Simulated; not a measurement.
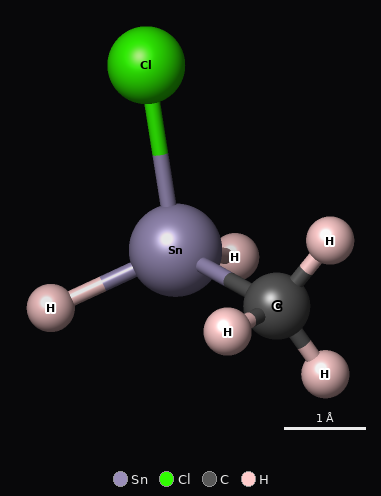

Fig. 1: The structure as given in the input (ball-and-stick view, seen at a tilt). Sticks mark near contacts.

# Run report: CH5ClSn, molecular dynamics (part 1 of 3)

- system: CH5ClSn
- method: RKS PBE0-D4/def2-SVP

It belongs to a series of runs on one base structure; here: dynamics from the start.

**Input file**
```yaml
crystal:
  periodic: [false, false, false]
  atoms:
    - { symbol: Sn, position_ang: [-0.006837, 0.000414, -0.070355] }
    - { symbol: Cl, position_ang: [0.04009, -0.018819, 2.295132] }
    - { symbol: C, position_ang: [2.034431, -0.001416, -0.713578] }
    - { symbol: H, position_ang: [2.399858, -1.034068, -0.797819] }
    - { symbol: H, position_ang: [2.119573, 0.496445, -1.690335] }
    - { symbol: H, position_ang: [2.642601, 0.539399, 0.024811] }
    - { symbol: H, position_ang: [-0.847305, 1.427831, -0.503497] }
    - { symbol: H, position_ang: [-0.863511, -1.409786, -0.527058] }
basis:
  gaussian: { orbitals: def2-SVP }
hamiltonian:
  xc: pbe0
  dispersion: d4
md:
  timestep: 0.5
  n_steps: 100
  ensemble: nvt_langevin
  temperature: 1000.0
  initial_velocities: maxwell_boltzmann
  seed: 473781
  friction: 0.02
```

Command:
```bash
dft run input.yaml --threads 1 --pin off --max-ram 2048MiB --backend cpu --events-out ev --progress --plain --runs-dir out
```

**Log**
```
Engine: dft, aarch64-unknown-linux-gnu
Functional definition: PBE0
  parameter a = 0.25
  parameter kappa = 0.804
  parameter beta = 0.06672455060314922
  exchange = (1 - a)*pbe_x(kappa = kappa, mu = beta*pi^2/3) + a*exact_x
  correlation = pbe_c(beta = beta)
974 factors; integrals over basis functions are off by at most 3.8e-4 eV
mean field evaluation 1: about -19458.8258 eV, gradient 4.2e1 eV
mean field evaluation 2: about -19456.2663 eV, gradient 4.9e1 eV
mean field evaluation 4: about -19463.2419 eV, gradient 1.2e0 eV
mean field evaluation 8: about -19463.2646 eV, gradient 1.1e-2 eV
mean field -19463.26457396 eV, -715.2617804184 hartree, gradient 8.7e-5 eV, S^2 0.000000; 0 other end points of the search recorded, 0 dependent functions left out
the calculation of the forces begins
reference -19463.26460280 eV, -715.2617814783 hartree; 25, 25 occupied and 58, 58 virtual orbitals, 974 factors
md step     0: t =     0.00 fs  T =   875.0 K  F+E_penalty+E_count = -19463.39543332 eV  E_kin = 0.904820 eV  (23 SCF iters)
these checks for a lower state are left out or cut short: starts, cluster_reference, orbital_swaps, neighbouring_geometries, increment
974 factors; integrals over basis functions are off by at most 3.8e-4 eV
mean field evaluation 16: about -19463.2374 eV, gradient 3.8e-3 eV
mean field -19463.25608231 eV, -715.2614683560 hartree, gradient 2.0e-5 eV, S^2 0.000000; 0 other end points of the search recorded, 0 dependent functions left out
the calculation of the forces begins
reference -19463.25611113 eV, -715.2614694153 hartree; 25, 25 occupied and 58, 58 virtual orbitals, 974 factors
md step     1: t =     0.50 fs  T =   844.7 K  F+E_penalty+E_count = -19463.38677626 eV  E_kin = 0.873477 eV  (28 SCF iters, 3 dispersion substeps)
[... from here on the SCF iterations and repeated set-up lines of each step are left out, up to the last step ...]
md step     2: t =     1.00 fs  T =   816.0 K  F+E_penalty+E_count = -19463.36175565 eV  E_kin = 0.843803 eV  (28 SCF iters, 3 dispersion substeps)
md step     3: t =     1.50 fs  T =   764.8 K  F+E_penalty+E_count = -19463.32597890 eV  E_kin = 0.790817 eV  (28 SCF iters, 3 dispersion substeps)
md step     4: t =     2.00 fs  T =   731.0 K  F+E_penalty+E_count = -19463.28550717 eV  E_kin = 0.755878 eV  (28 SCF iters, 3 dispersion substeps)
md step     5: t =     2.50 fs  T =   677.2 K  F+E_penalty+E_count = -19463.24405271 eV  E_kin = 0.700278 eV  (28 SCF iters, 3 dispersion substeps)
md step     6: t =     3.00 fs  T =   676.5 K  F+E_penalty+E_count = -19463.20631386 eV  E_kin = 0.699598 eV  (28 SCF iters, 3 dispersion substeps)
md step     7: t =     3.50 fs  T =   611.1 K  F+E_penalty+E_count = -19463.16922245 eV  E_kin = 0.631891 eV  (28 SCF iters, 3 dispersion substeps)
md step     8: t =     4.00 fs  T =   561.4 K  F+E_penalty+E_count = -19463.12921612 eV  E_kin = 0.580546 eV  (28 SCF iters, 3 dispersion substeps)
md step     9: t =     4.50 fs  T =   523.2 K  F+E_penalty+E_count = -19463.09024060 eV  E_kin = 0.541071 eV  (28 SCF iters, 3 dispersion substeps)
md step    10: t =     5.00 fs  T =   519.5 K  F+E_penalty+E_count = -19463.05512258 eV  E_kin = 0.537222 eV  (22 SCF iters, 3 dispersion substeps)
md step    11: t =     5.50 fs  T =   515.1 K  F+E_penalty+E_count = -19463.02368553 eV  E_kin = 0.532684 eV  (22 SCF iters, 3 dispersion substeps)
md step    12: t =     6.00 fs  T =   509.6 K  F+E_penalty+E_count = -19463.00109441 eV  E_kin = 0.526918 eV  (22 SCF iters, 3 dispersion substeps)
md step    13: t =     6.50 fs  T =   478.5 K  F+E_penalty+E_count = -19462.99103205 eV  E_kin = 0.494855 eV  (23 SCF iters, 3 dispersion substeps)
md step    14: t =     7.00 fs  T =   485.0 K  F+E_penalty+E_count = -19462.99265566 eV  E_kin = 0.501492 eV  (23 SCF iters, 3 dispersion substeps)
md step    15: t =     7.50 fs  T =   459.2 K  F+E_penalty+E_count = -19463.00105850 eV  E_kin = 0.474878 eV  (29 SCF iters, 3 dispersion substeps)
md step    16: t =     8.00 fs  T =   463.6 K  F+E_penalty+E_count = -19463.01545430 eV  E_kin = 0.479370 eV  (29 SCF iters, 3 dispersion substeps)
md step    17: t =     8.50 fs  T =   482.4 K  F+E_penalty+E_count = -19463.03665434 eV  E_kin = 0.498853 eV  (25 SCF iters, 3 dispersion substeps)
md step    18: t =     9.00 fs  T =   532.8 K  F+E_penalty+E_count = -19463.06545523 eV  E_kin = 0.550929 eV  (28 SCF iters, 3 dispersion substeps)
md step    19: t =     9.50 fs  T =   569.2 K  F+E_penalty+E_count = -19463.09647837 eV  E_kin = 0.588612 eV  (28 SCF iters, 3 dispersion substeps)
md step    20: t =    10.00 fs  T =   659.7 K  F+E_penalty+E_count = -19463.12096574 eV  E_kin = 0.682226 eV  (28 SCF iters, 3 dispersion substeps)
md step    21: t =    10.50 fs  T =   715.7 K  F+E_penalty+E_count = -19463.13340173 eV  E_kin = 0.740141 eV  (28 SCF iters, 3 dispersion substeps)
md step    22: t =    11.00 fs  T =   682.2 K  F+E_penalty+E_count = -19463.12729202 eV  E_kin = 0.705490 eV  (28 SCF iters, 3 dispersion substeps)
md step    23: t =    11.50 fs  T =   694.7 K  F+E_penalty+E_count = -19463.10192292 eV  E_kin = 0.718350 eV  (28 SCF iters, 3 dispersion substeps)
md step    24: t =    12.00 fs  T =   645.2 K  F+E_penalty+E_count = -19463.06063042 eV  E_kin = 0.667211 eV  (28 SCF iters, 3 dispersion substeps)
md step    25: t =    12.50 fs  T =   660.4 K  F+E_penalty+E_count = -19463.01254532 eV  E_kin = 0.682944 eV  (28 SCF iters, 3 dispersion substeps)
md step    26: t =    13.00 fs  T =   570.6 K  F+E_penalty+E_count = -19462.96326312 eV  E_kin = 0.590067 eV  (28 SCF iters, 3 dispersion substeps)
md step    27: t =    13.50 fs  T =   585.9 K  F+E_penalty+E_count = -19462.91368494 eV  E_kin = 0.605871 eV  (28 SCF iters, 3 dispersion substeps)
md step    28: t =    14.00 fs  T =   625.7 K  F+E_penalty+E_count = -19462.86668534 eV  E_kin = 0.647029 eV  (28 SCF iters, 3 dispersion substeps)
md step    29: t =    14.50 fs  T =   556.9 K  F+E_penalty+E_count = -19462.82904454 eV  E_kin = 0.575850 eV  (28 SCF iters, 3 dispersion substeps)
md step    30: t =    15.00 fs  T =   568.3 K  F+E_penalty+E_count = -19462.81656814 eV  E_kin = 0.587689 eV  (28 SCF iters, 3 dispersion substeps)
md step    31: t =    15.50 fs  T =   579.5 K  F+E_penalty+E_count = -19462.83252632 eV  E_kin = 0.599227 eV  (28 SCF iters, 3 dispersion substeps)
md step    32: t =    16.00 fs  T =   635.3 K  F+E_penalty+E_count = -19462.87037047 eV  E_kin = 0.656969 eV  (28 SCF iters, 3 dispersion substeps)
md step    33: t =    16.50 fs  T =   750.0 K  F+E_penalty+E_count = -19462.91862629 eV  E_kin = 0.775529 eV  (28 SCF iters, 3 dispersion substeps)
md step    34: t =    17.00 fs  T =   819.0 K  F+E_penalty+E_count = -19462.96144579 eV  E_kin = 0.846926 eV  (28 SCF iters, 3 dispersion substeps)
md step    35: t =    17.50 fs  T =   897.5 K  F+E_penalty+E_count = -19462.99046655 eV  E_kin = 0.928091 eV  (25 SCF iters, 3 dispersion substeps)
md step    36: t =    18.00 fs  T =   954.4 K  F+E_penalty+E_count = -19463.01971751 eV  E_kin = 0.986905 eV  (28 SCF iters, 3 dispersion substeps)
md step    37: t =    18.50 fs  T =  1111.3 K  F+E_penalty+E_count = -19463.05920015 eV  E_kin = 1.149165 eV  (28 SCF iters, 3 dispersion substeps)
md step    38: t =    19.00 fs  T =  1118.6 K  F+E_penalty+E_count = -19463.10123555 eV  E_kin = 1.156715 eV  (28 SCF iters, 3 dispersion substeps)
md step    39: t =    19.50 fs  T =  1212.2 K  F+E_penalty+E_count = -19463.13519072 eV  E_kin = 1.253489 eV  (28 SCF iters, 3 dispersion substeps)
md step    40: t =    20.00 fs  T =  1183.8 K  F+E_penalty+E_count = -19463.15340995 eV  E_kin = 1.224174 eV  (28 SCF iters, 3 dispersion substeps)
md step    41: t =    20.50 fs  T =  1030.6 K  F+E_penalty+E_count = -19463.14604937 eV  E_kin = 1.065749 eV  (28 SCF iters, 3 dispersion substeps)
md step    42: t =    21.00 fs  T =   947.4 K  F+E_penalty+E_count = -19463.10674681 eV  E_kin = 0.979723 eV  (28 SCF iters, 3 dispersion substeps)
md step    43: t =    21.50 fs  T =   944.6 K  F+E_penalty+E_count = -19463.03275345 eV  E_kin = 0.976776 eV  (28 SCF iters, 3 dispersion substeps)
md step    44: t =    22.00 fs  T =   793.0 K  F+E_penalty+E_count = -19462.92685927 eV  E_kin = 0.820003 eV  (28 SCF iters, 3 dispersion substeps)
md step    45: t =    22.50 fs  T =   669.0 K  F+E_penalty+E_count = -19462.81254318 eV  E_kin = 0.691788 eV  (28 SCF iters, 3 dispersion substeps)
md step    46: t =    23.00 fs  T =   613.0 K  F+E_penalty+E_count = -19462.71866421 eV  E_kin = 0.633854 eV  (28 SCF iters, 3 dispersion substeps)
md step    47: t =    23.50 fs  T =   525.1 K  F+E_penalty+E_count = -19462.66632399 eV  E_kin = 0.542994 eV  (28 SCF iters, 3 dispersion substeps)
md step    48: t =    24.00 fs  T =   502.4 K  F+E_penalty+E_count = -19462.66363178 eV  E_kin = 0.519503 eV  (28 SCF iters, 3 dispersion substeps)
md step    49: t =    24.50 fs  T =   574.8 K  F+E_penalty+E_count = -19462.69037656 eV  E_kin = 0.594434 eV  (28 SCF iters, 3 dispersion substeps)
md step    50: t =    25.00 fs  T =   631.4 K  F+E_penalty+E_count = -19462.71266130 eV  E_kin = 0.652878 eV  (28 SCF iters, 3 dispersion substeps)
md step    51: t =    25.50 fs  T =   706.2 K  F+E_penalty+E_count = -19462.71663323 eV  E_kin = 0.730306 eV  (28 SCF iters, 3 dispersion substeps)
md step    52: t =    26.00 fs  T =   737.1 K  F+E_penalty+E_count = -19462.70041328 eV  E_kin = 0.762234 eV  (28 SCF iters, 3 dispersion substeps)
md step    53: t =    26.50 fs  T =   736.8 K  F+E_penalty+E_count = -19462.67414221 eV  E_kin = 0.761932 eV  (25 SCF iters, 3 dispersion substeps)
md step    54: t =    27.00 fs  T =   773.6 K  F+E_penalty+E_count = -19462.64743281 eV  E_kin = 0.800012 eV  (28 SCF iters, 3 dispersion substeps)
md step    55: t =    27.50 fs  T =   699.4 K  F+E_penalty+E_count = -19462.62510164 eV  E_kin = 0.723280 eV  (28 SCF iters, 3 dispersion substeps)
md step    56: t =    28.00 fs  T =   659.9 K  F+E_penalty+E_count = -19462.62183309 eV  E_kin = 0.682350 eV  (28 SCF iters, 3 dispersion substeps)
md step    57: t =    28.50 fs  T =   675.9 K  F+E_penalty+E_count = -19462.64020824 eV  E_kin = 0.698962 eV  (28 SCF iters, 3 dispersion substeps)
md step    58: t =    29.00 fs  T =   706.6 K  F+E_penalty+E_count = -19462.66717810 eV  E_kin = 0.730726 eV  (28 SCF iters, 3 dispersion substeps)
md step    59: t =    29.50 fs  T =   744.1 K  F+E_penalty+E_count = -19462.69765188 eV  E_kin = 0.769442 eV  (28 SCF iters, 3 dispersion substeps)
md step    60: t =    30.00 fs  T =   779.2 K  F+E_penalty+E_count = -19462.73576906 eV  E_kin = 0.805756 eV  (28 SCF iters, 3 dispersion substeps)
md step    61: t =    30.50 fs  T =   743.5 K  F+E_penalty+E_count = -19462.77116125 eV  E_kin = 0.768804 eV  (28 SCF iters, 3 dispersion substeps)
md step    62: t =    31.00 fs  T =   734.3 K  F+E_penalty+E_count = -19462.80470061 eV  E_kin = 0.759371 eV  (28 SCF iters, 3 dispersion substeps)
md step    63: t =    31.50 fs  T =   738.6 K  F+E_penalty+E_count = -19462.83978394 eV  E_kin = 0.763806 eV  (28 SCF iters, 3 dispersion substeps)
md step    64: t =    32.00 fs  T =   781.6 K  F+E_penalty+E_count = -19462.87534484 eV  E_kin = 0.808253 eV  (28 SCF iters, 3 dispersion substeps)
md step    65: t =    32.50 fs  T =   790.9 K  F+E_penalty+E_count = -19462.90632799 eV  E_kin = 0.817813 eV  (27 SCF iters, 3 dispersion substeps)
md step    66: t =    33.00 fs  T =   741.2 K  F+E_penalty+E_count = -19462.92464736 eV  E_kin = 0.766497 eV  (27 SCF iters, 3 dispersion substeps)
md step    67: t =    33.50 fs  T =   742.4 K  F+E_penalty+E_count = -19462.93574774 eV  E_kin = 0.767737 eV  (28 SCF iters, 3 dispersion substeps)
md step    68: t =    34.00 fs  T =   731.1 K  F+E_penalty+E_count = -19462.94258037 eV  E_kin = 0.756003 eV  (28 SCF iters, 3 dispersion substeps)
md step    69: t =    34.50 fs  T =   843.1 K  F+E_penalty+E_count = -19462.96432171 eV  E_kin = 0.871800 eV  (28 SCF iters, 3 dispersion substeps)
md step    70: t =    35.00 fs  T =   991.1 K  F+E_penalty+E_count = -19462.99455501 eV  E_kin = 1.024889 eV  (28 SCF iters, 3 dispersion substeps)
md step    71: t =    35.50 fs  T =  1017.6 K  F+E_penalty+E_count = -19463.01133594 eV  E_kin = 1.052263 eV  (25 SCF iters, 3 dispersion substeps)
md step    72: t =    36.00 fs  T =  1044.1 K  F+E_penalty+E_count = -19463.01120425 eV  E_kin = 1.079652 eV  (28 SCF iters, 3 dispersion substeps)
md step    73: t =    36.50 fs  T =   975.7 K  F+E_penalty+E_count = -19462.99971388 eV  E_kin = 1.008974 eV  (28 SCF iters, 3 dispersion substeps)
md step    74: t =    37.00 fs  T =   975.6 K  F+E_penalty+E_count = -19462.98417859 eV  E_kin = 1.008869 eV  (28 SCF iters, 3 dispersion substeps)
md step    75: t =    37.50 fs  T =   921.9 K  F+E_penalty+E_count = -19462.97016979 eV  E_kin = 0.953271 eV  (28 SCF iters, 3 dispersion substeps)
md step    76: t =    38.00 fs  T =   928.0 K  F+E_penalty+E_count = -19462.95992733 eV  E_kin = 0.959626 eV  (28 SCF iters, 3 dispersion substeps)
md step    77: t =    38.50 fs  T =   926.6 K  F+E_penalty+E_count = -19462.94644278 eV  E_kin = 0.958198 eV  (28 SCF iters, 3 dispersion substeps)
md step    78: t =    39.00 fs  T =   886.1 K  F+E_penalty+E_count = -19462.93018187 eV  E_kin = 0.916289 eV  (28 SCF iters, 3 dispersion substeps)
md step    79: t =    39.50 fs  T =   852.2 K  F+E_penalty+E_count = -19462.91315838 eV  E_kin = 0.881242 eV  (28 SCF iters, 3 dispersion substeps)
md step    80: t =    40.00 fs  T =   860.7 K  F+E_penalty+E_count = -19462.89780937 eV  E_kin = 0.890057 eV  (28 SCF iters, 3 dispersion substeps)
md step    81: t =    40.50 fs  T =   746.4 K  F+E_penalty+E_count = -19462.89169847 eV  E_kin = 0.771818 eV  (28 SCF iters, 3 dispersion substeps)
md step    82: t =    41.00 fs  T =   833.4 K  F+E_penalty+E_count = -19462.89894710 eV  E_kin = 0.861776 eV  (28 SCF iters, 3 dispersion substeps)
md step    83: t =    41.50 fs  T =   913.0 K  F+E_penalty+E_count = -19462.91347626 eV  E_kin = 0.944144 eV  (28 SCF iters, 3 dispersion substeps)
md step    84: t =    42.00 fs  T =   940.5 K  F+E_penalty+E_count = -19462.93568888 eV  E_kin = 0.972534 eV  (28 SCF iters, 3 dispersion substeps)
md step    85: t =    42.50 fs  T =  1007.0 K  F+E_penalty+E_count = -19462.96094258 eV  E_kin = 1.041332 eV  (28 SCF iters, 3 dispersion substeps)
md step    86: t =    43.00 fs  T =  1056.1 K  F+E_penalty+E_count = -19462.98121807 eV  E_kin = 1.092124 eV  (27 SCF iters, 3 dispersion substeps)
md step    87: t =    43.50 fs  T =  1097.4 K  F+E_penalty+E_count = -19462.99831919 eV  E_kin = 1.134770 eV  (28 SCF iters, 3 dispersion substeps)
md step    88: t =    44.00 fs  T =  1119.0 K  F+E_penalty+E_count = -19463.00388510 eV  E_kin = 1.157148 eV  (28 SCF iters, 3 dispersion substeps)
md step    89: t =    44.50 fs  T =  1118.0 K  F+E_penalty+E_count = -19462.99412589 eV  E_kin = 1.156147 eV  (25 SCF iters, 3 dispersion substeps)
md step    90: t =    45.00 fs  T =  1166.5 K  F+E_penalty+E_count = -19462.97057037 eV  E_kin = 1.206301 eV  (28 SCF iters, 3 dispersion substeps)
md step    91: t =    45.50 fs  T =  1069.3 K  F+E_penalty+E_count = -19462.92611217 eV  E_kin = 1.105722 eV  (28 SCF iters, 3 dispersion substeps)
md step    92: t =    46.00 fs  T =  1054.1 K  F+E_penalty+E_count = -19462.86149850 eV  E_kin = 1.089988 eV  (28 SCF iters, 3 dispersion substeps)
md step    93: t =    46.50 fs  T =   976.5 K  F+E_penalty+E_count = -19462.78575174 eV  E_kin = 1.009815 eV  (28 SCF iters, 3 dispersion substeps)
md step    94: t =    47.00 fs  T =   901.6 K  F+E_penalty+E_count = -19462.70241208 eV  E_kin = 0.932329 eV  (28 SCF iters, 3 dispersion substeps)
md step    95: t =    47.50 fs  T =   787.8 K  F+E_penalty+E_count = -19462.62249890 eV  E_kin = 0.814618 eV  (28 SCF iters, 3 dispersion substeps)
md step    96: t =    48.00 fs  T =   736.4 K  F+E_penalty+E_count = -19462.55257958 eV  E_kin = 0.761497 eV  (28 SCF iters, 3 dispersion substeps)
md step    97: t =    48.50 fs  T =   666.0 K  F+E_penalty+E_count = -19462.50458796 eV  E_kin = 0.688710 eV  (28 SCF iters, 3 dispersion substeps)
md step    98: t =    49.00 fs  T =   700.9 K  F+E_penalty+E_count = -19462.48613663 eV  E_kin = 0.724835 eV  (28 SCF iters, 3 dispersion substeps)
md step    99: t =    49.50 fs  T =   634.2 K  F+E_penalty+E_count = -19462.48781771 eV  E_kin = 0.655768 eV  (28 SCF iters, 3 dispersion substeps)
these checks for a lower state are left out or cut short: starts, cluster_reference, orbital_swaps, neighbouring_geometries, increment
974 factors; integrals over basis functions are off by at most 7.4e-4 eV
mean field -19462.38082902 eV, -715.2293033909 hartree, gradient 1.8e-5 eV, S^2 0.000000; 0 other end points of the search recorded, 0 dependent functions left out
the calculation of the forces begins
reference -19462.38085781 eV, -715.2293044489 hartree; 25, 25 occupied and 58, 58 virtual orbitals, 974 factors
974 factors; integrals over basis functions are off by at most 7.4e-4 eV
mean field evaluation 800: about -19462.3808 eV, gradient 5.5e-4 eV
mean field -19462.38082902 eV, -715.2293033909 hartree, gradient 1.8e-5 eV, S^2 0.000000; 1 other end points of the search recorded, 0 dependent functions left out
the calculation of the forces begins
reference -19462.38085781 eV, -715.2293044489 hartree; 25, 25 occupied and 58, 58 virtual orbitals, 974 factors
md step   100: t =    50.00 fs  T =   670.1 K  F+E_penalty+E_count = -19462.51392747 eV  E_kin = 0.692984 eV  (24 SCF iters, 3 dispersion substeps)
```

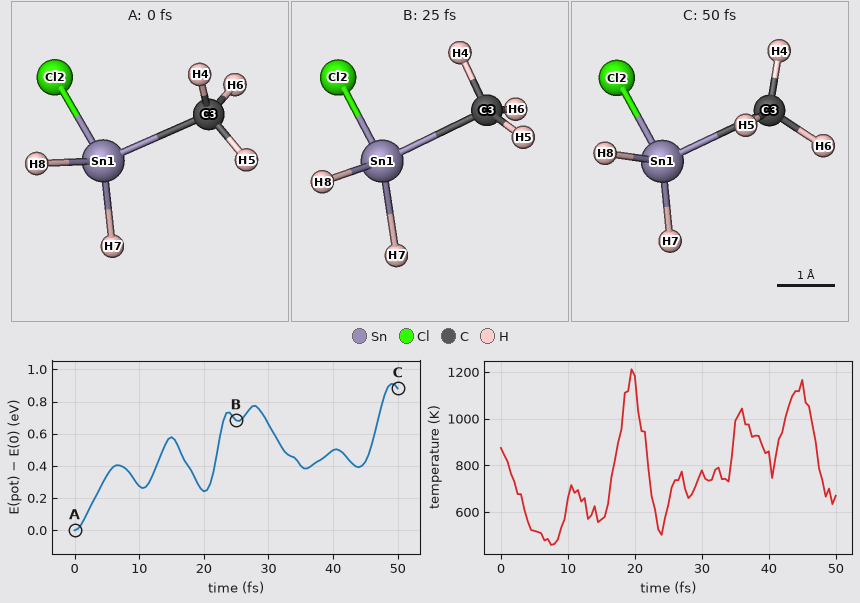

Fig. 2: Frames of the molecular dynamics (ball-and-stick, seen at a tilt) above the curves, on which the letters mark them. The trajectory kept here has 101 frames over 50 fs. The temperature starts at 875 K, ranges from 459 to 1212 K and averages 848 K over the second half. The potential energy ends 0.882 eV above its first value. After an unweighted best fit of the last frame on the first, the root-mean-square displacement is 0.72 Å.

Timing: the PBE0-D4/def2-SVP dynamics run behind this (8 atoms in its input) took 7.1 min of wall time on one thread of Arm Neoverse V1, with a peak memory of 0.17 GiB. The host was shared with other jobs. The program was a development build.
